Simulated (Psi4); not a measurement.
# Run report: CH$_{5}$AlClN, single-point calculation

System: CH$_{5}$AlClN.
Method: TPSSh/aug-cc-pVDZ, RKS (Psi4 1.11).

The geometry comes from this level: PBE0-D4/def2-TZVP.

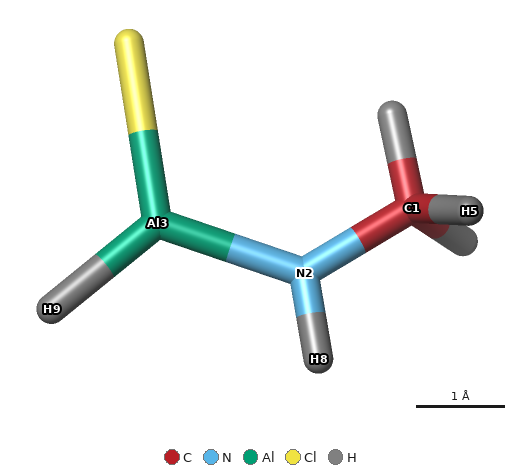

*The structure as given in the input (stick view, seen at a tilt; atoms are numbered from 1 in the order of the input). Sticks mark near contacts.*

Bond lengths as drawn: Al–Cl 2.10 Å, Al–H 1.57 Å, Al–N 1.76 Å, C–H 1.09 to 1.10 Å, C–N 1.45 Å and H–N 1.01 Å.

Input (job.in)
```
memory 1600 MB

molecule {
  C      0.028900     0.778500    -1.025000
  N      0.123600    -0.496400    -0.343900
  Al    -0.042100    -0.867100     1.366100
  Cl    -0.436800     0.728800     2.673300
  H      0.959000     1.039800    -1.542200
  H     -0.780900     0.792500    -1.763200
  H     -0.175600     1.570200    -0.301800
  H      0.313300    -1.255600    -0.982100
  H      0.099100    -2.337000     1.901900
  units angstrom
  symmetry c1
}

set globals {
  basis    aug-cc-pVDZ
  scf_type df
  guess    core
}

energy_value = energy("tpssh")
```

Command:
```bash
psi4 -n 1 job.in job.out
```

Log
```
Psi4 1.11 release

   => Loading Basis Set <=

    Name: AUG-CC-PVDZ
    Role: ORBITAL
    Keyword: BASIS

         ---------------------------------------------------------
                                   SCF
                              RKS Reference
                        1 Threads,   1525 MiB Core
         ---------------------------------------------------------

  ==> Geometry <==

    Molecular point group: c1
    Full point group: C1

    Geometry (in Angstrom), charge = 0, multiplicity = 1:

       Center              X                  Y                   Z               Mass
    ------------   -----------------  -----------------  -----------------  -----------------
         C            0.178531180445     0.732379182380    -2.213456274528    12.000000000000
         N            0.273231180445    -0.542520817620    -1.532356274528    14.003074004430
         AL           0.107531180445    -0.913220817620     0.177643725472    26.981538530000
         CL          -0.287168819555     0.682679182380     1.484843725472    34.968852682000
         H            1.108631180445     0.993679182380    -2.730656274528     1.007825032230
         H           -0.631268819555     0.746379182380    -2.951656274528     1.007825032230
         H           -0.025968819555     1.524079182380    -1.490256274528     1.007825032230
         H            0.462931180445    -1.301720817620    -2.170556274528     1.007825032230
         H            0.248731180445    -2.383120817620     0.713443725472     1.007825032230

  Running in c1 symmetry.

  Rotational constants: A =      0.27655  B =      0.08376  C =      0.06507 [cm^-1]
  Rotational constants: A =   8290.88380  B =   2510.93022  C =   1950.77459 [MHz]
  Nuclear repulsion =  194.637918096042625

  Charge       = 0
  Multiplicity = 1
  Electrons    = 48
  Nalpha       = 24
  Nbeta        = 24

  ==> Algorithm <==

  SCF Algorithm Type is DF.
  DIIS enabled.
  MOM disabled.
  Fractional occupation disabled.
  Guess Type is CORE.
  Energy threshold   = 1.00e-06
  Density threshold  = 1.00e-06
  Integral threshold = 1.00e-12

  ==> Primary Basis <==

  Basis Set: AUG-CC-PVDZ
    Blend: AUG-CC-PVDZ
    Number of shells: 65
    Number of basis functions: 145
    Number of Cartesian functions: 153
    Spherical Harmonics?: true
    Max angular momentum: 2

  ==> DFT Potential <==

   => LibXC <=

    Version 7.1.2

   => Composite Functional: TPSSH <=

    TPSSh Hyb-GGA Exchange-Correlation Functional

    Deriv               =              1
    GGA                 =           TRUE
    Meta                =           TRUE

    Exchange Hybrid     =           TRUE
    MP2 Hybrid          =          FALSE

   => Exchange Functionals <=

    0.9000   Tao, Perdew, Staroverov & Scuseria

   => Exact (HF) Exchange <=

    0.1000               HF

   => Correlation Functionals <=

    1.0000   Tao, Perdew, Staroverov & Scuseria

   => LibXC Density Thresholds  <==

    XC_HYB_MGGA_XC_TPSSH:  1.00E-15

   => Molecular Quadrature <=

    Radial Scheme          =       TREUTLER
    Pruning Scheme         =           NONE
    Nuclear Scheme         =       TREUTLER

    Blocking Scheme        =         OCTREE
    BS radius alpha        =              1
    Pruning alpha          =              1
    Radial Points          =             75
    Spherical Points       =            302
    Total Points           =         195774
    Total Blocks           =           1535
    Max Points             =            256
    Max Functions          =            145
    Weights Tolerance      =       1.00E-15

   => Loading Basis Set <=

    Name: (AUG-CC-PVDZ AUX)
    Role: JKFIT
    Keyword: DF_BASIS_SCF

  ==> Integral Setup <==

  DFHelper Memory: AOs need 0.098 GiB; user supplied 0.098 GiB.
  SCF_SUBTYPE=INCORE selected. In-core MEM_DF algorithm will be used.
  Using in-core AOs.

  ==> MemDFJK: Density-Fitted J/K Matrices <==

    J tasked:                   Yes
    K tasked:                   Yes
    wK tasked:                   No
    Memory [MiB]:               100
    Algorithm:                 Core
    Schwarz Cutoff:           1E-12
    Mask sparsity (%):       0.1427
    Fitting Condition:        1E-10

   => Auxiliary Basis Set <=

  Basis Set: (AUG-CC-PVDZ AUX)
    Blend: AUG-CC-PVDZ-JKFIT
    Number of shells: 196
    Number of basis functions: 588
    Number of Cartesian functions: 677
    Spherical Harmonics?: true
    Max angular momentum: 3

  Cached 50.0% of DFT collocation blocks in 0.941 [GiB].

  Minimum eigenvalue in the overlap matrix is 1.4875311466E-04.
  Reciprocal condition number of the overlap matrix is 1.3116240329E-05.
    Using symmetric orthogonalization.

  ==> Pre-Iterations <==

  SCF Guess: Core (One-Electron) Hamiltonian.

   -------------------------------------------------------
    Irrep   Nso     Nmo     Nalpha   Nbeta   Ndocc  Nsocc
   -------------------------------------------------------
     A        145     145      24      24      24       0
   -------------------------------------------------------
    Total     145     145      24      24      24       0
   -------------------------------------------------------

  ==> Iterations <==

                           Total Energy        Delta E     RMS |[F,P]|

   @DF-RKS iter   1:  -760.63558934419507   -7.60636e+02   3.23949e-02 DIIS/ADIIS
   @DF-RKS iter   2:  -732.66256179991365    2.79730e+01   5.09633e-02 DIIS/ADIIS
   @DF-RKS iter   3:  -769.11565837884950   -3.64531e+01   3.20527e-02 DIIS/ADIIS
   @DF-RKS iter   4:  -793.64371004839074   -2.45281e+01   1.71434e-02 DIIS/ADIIS
   @DF-RKS iter   5:  -798.18273977652962   -4.53903e+00   5.89066e-03 DIIS/ADIIS
   @DF-RKS iter   6:  -798.58393884339694   -4.01199e-01   2.19350e-03 DIIS/ADIIS
   @DF-RKS iter   7:  -798.60552220301338   -2.15834e-02   1.63783e-03 DIIS/ADIIS
   @DF-RKS iter   8:  -798.63929071502321   -3.37685e-02   2.21164e-04 DIIS/ADIIS
   @DF-RKS iter   9:  -798.64009866346260   -8.07948e-04   8.21272e-05 DIIS
   @DF-RKS iter  10:  -798.64017613850456   -7.74750e-05   3.49546e-05 DIIS
   @DF-RKS iter  11:  -798.64018901864745   -1.28801e-05   5.98859e-06 DIIS
   @DF-RKS iter  12:  -798.64018949189347   -4.73246e-07   1.75572e-06 DIIS
   @DF-RKS iter  13:  -798.64018952900665   -3.71132e-08   2.31754e-07 DIIS
  Energy and wave function converged.

  ==> Post-Iterations <==

   Electrons on quadrature grid:
      Ntotal   =   48.0000030155 ; deviation = 3.015e-06

    Orbital Energies [Eh]
    ---------------------

    Doubly Occupied:

       1A   -101.370942     2A    -55.948484     3A    -14.252940
       4A    -10.151568     5A     -9.363060     6A     -7.107568
       7A     -7.103702     8A     -7.103016     9A     -4.102907
      10A     -2.649720    11A     -2.646336    12A     -2.642864
      13A     -0.854967    14A     -0.784652    15A     -0.647746
      16A     -0.474840    17A     -0.428945    18A     -0.412935
      19A     -0.386486    20A     -0.342090    21A     -0.326767
      22A     -0.315300    23A     -0.300010    24A     -0.235750

    Virtual:

      25A     -0.033740    26A     -0.021422    27A     -0.003267
      28A      0.007127    29A      0.015292    30A      0.022885
      31A      0.037104    32A      0.041184    33A      0.041194
      34A      0.055109    35A      0.064480    36A      0.075762
      37A      0.078348    38A      0.084048    39A      0.090478
      40A      0.104285    41A      0.110563    42A      0.111849
      43A      0.118116    44A      0.127134    45A      0.138346
      46A      0.147900    47A      0.148888    48A      0.151406
      49A      0.155621    50A      0.176154    51A      0.185630
      52A      0.190480    53A      0.199981    54A      0.216080
      55A      0.230454    56A      0.248191    57A      0.270862
      58A      0.278261    59A      0.281618    60A      0.295637
      61A      0.312999    62A      0.313565    63A      0.319649
      64A      0.322823    65A      0.329926    66A      0.341731
      67A      0.348799    68A      0.363724    69A      0.391210
      70A      0.399573    71A      0.418445    72A      0.419089
      73A      0.433740    74A      0.449361    75A      0.452897
      76A      0.471417    77A      0.474379    78A      0.491528
      79A      0.500175    80A      0.520191    81A      0.525929
      82A      0.531227    83A      0.556022    84A      0.572080
      85A      0.576487    86A      0.591859    87A      0.617529
      88A      0.637718    89A      0.640508    90A      0.654549
      91A      0.687370    92A      0.705488    93A      0.751164
      94A      0.769907    95A      0.783001    96A      0.783947
      97A      0.810312    98A      0.836131    99A      0.856700
     100A      0.926013   101A      0.943740   102A      0.970094
     103A      0.977021   104A      1.040422   105A      1.092523
     106A      1.142527   107A      1.163696   108A      1.195185
     109A      1.218919   110A      1.231693   111A      1.240861
     112A      1.263680   113A      1.295330   114A      1.349278
     115A      1.349637   116A      1.463007   117A      1.500314
     118A      1.583893   119A      1.656121   120A      1.679509
     121A      1.699756   122A      1.751671   123A      1.798328
     124A      1.851088   125A      1.865632   126A      1.866637
     127A      1.936792   128A      1.971207   129A      2.006287
     130A      2.053980   131A      2.146195   132A      2.153284
     133A      2.228517   134A      2.278095   135A      2.328646
     136A      2.383444   137A      2.431684   138A      2.477523
     139A      2.534019   140A      2.604861   141A      2.615705
     142A      2.689650   143A      2.755854   144A      2.820126
     145A      3.173567

    Final Occupation by Irrep:
              A
    DOCC [    24 ]
    NA   [    24 ]
    NB   [    24 ]

  @DF-RKS Final Energy:  -798.64018952900665

   => Energetics <=

    Nuclear Repulsion Energy =            194.6379180960426254
    One-Electron Energy =               -1488.9298874448415972
    Two-Electron Energy =                 550.9615167553001811
    DFT Exchange-Correlation Energy =     -55.3097369355078001
    Empirical Dispersion Energy =           0.0000000000000000
    VV10 Nonlocal Energy =                  0.0000000000000000
    Total Energy =                       -798.6401895290066477

Computation Completed

Properties will be evaluated at   0.000000,   0.000000,   0.000000 [a0]

Properties computed using the SCF density matrix

 Multipole Moments:

 ------------------------------------------------------------------------------------
     Multipole            Electronic (a.u.)      Nuclear  (a.u.)        Total (a.u.)
 ------------------------------------------------------------------------------------

 L = 1.  Multiply by 2.5417464519 to convert [e a0] to [Debye]
 Dipole X            :         -1.1061060            1.2526931            0.1465871
 Dipole Y            :         -0.1100569           -0.1708298           -0.2808868
 Dipole Z            :          8.7758198           -9.6096375           -0.8338177
 Magnitude           :                                                    0.8919850

 ------------------------------------------------------------------------------------

	total time  =         23 seconds =       0.38 minutes

    Psi4 run time: 0:00:23.50
```

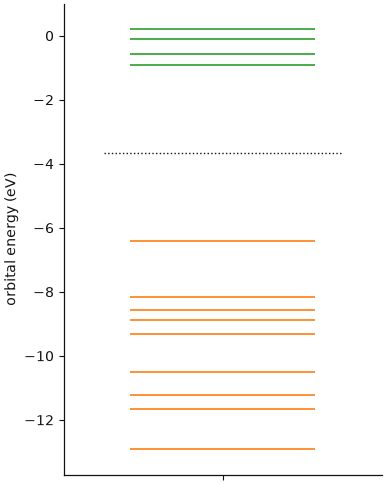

*Orbital energies near the frontier; the dotted line parts filled from empty levels, and levels within 0.02 eV of each other stand side by side.*

Highest filled −6.42 eV, lowest empty −0.92 eV, 5.50 eV apart.

Results in brief

| quantity | value |
| --- | --- |
| outcome | converged |
| total energy | −798.640190 hartree |
| basis functions | 145 |
| HOMO | −6.42 eV |
| LUMO | −0.92 eV |
| dipole moment | 2.27 D |
| hardware | 1 thread of Intel Xeon (Granite Rapids), 16 GiB of memory available, shared host |
| wall time | 25 s |
| peak memory | 1.3 GiB |
